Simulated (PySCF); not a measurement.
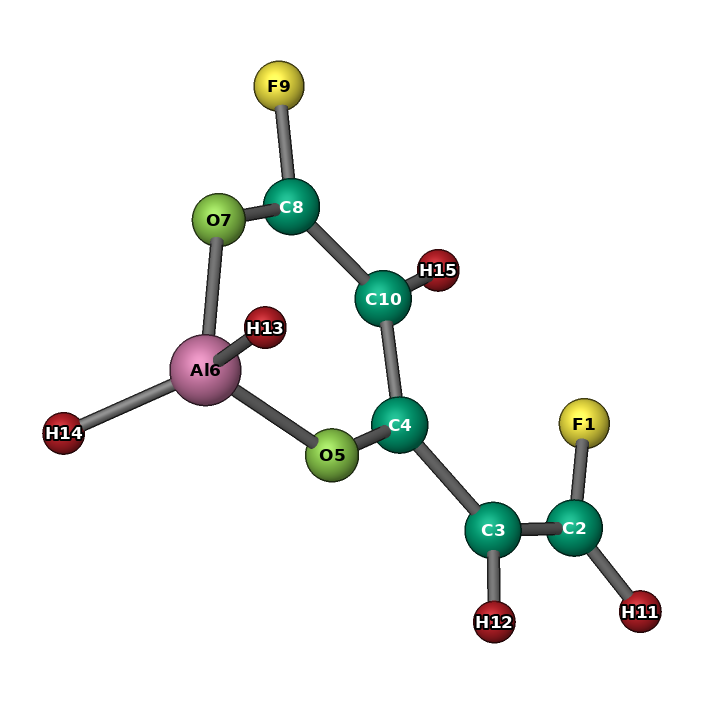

The questions are on isotropic NMR shieldings of the O atoms. Computed geometry: GFN2-xTB optimisation. No frequency run is at hand to confirm it as a minimum. Method: GIAO PBE0/pcSseg-1 NMR shielding, non-relativistic, gas phase (PySCF 2.14.0).

Give the isotropic NMR shieldings of the O atoms atom by atom.

```
atom  σ (ppm)
  O5     57.7
  O7     78.6
```

The geometry is semi-empirical. Around Al such bond lengths and angles can be off by a tenth of an ångström or more and by several degrees, and values that hang on the shape move with them.

Run time: the PBE0/pcSseg-1 NMR shielding run behind this (15 atoms in its input) needed 39 s of wall time on one thread of Arm Neoverse V2, with a peak memory of 0.9 GiB. The host was shared with other jobs, which can slow a run.
